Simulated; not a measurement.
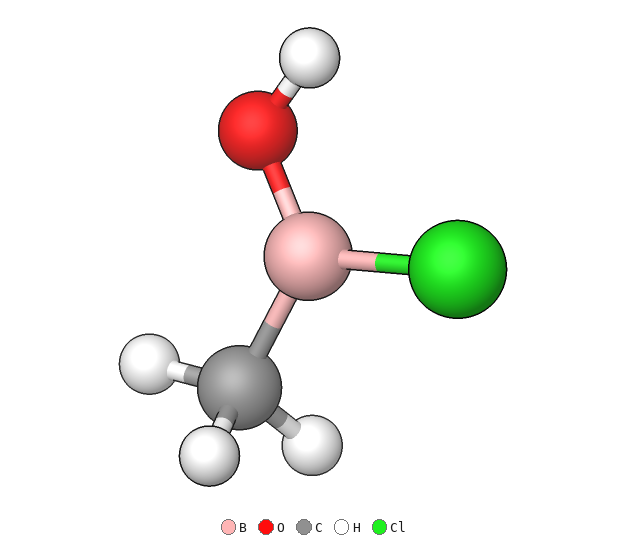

The geometry was computed by an optimisation with PBE0-D4/def2-TZVP. Properties computed with RKS PBE0-D4/def2-TZVP.

What is the dipole moment?

Answer. 0.57 D.

Estimate the dispersion correction.

Answer. −10.9 kJ/mol.

Cost: the PBE0-D4/def2-TZVP run behind this (8 atoms in its input) took 71 s on 2 threads of Arm Neoverse V2. The host was shared with other jobs. The program was a development build.
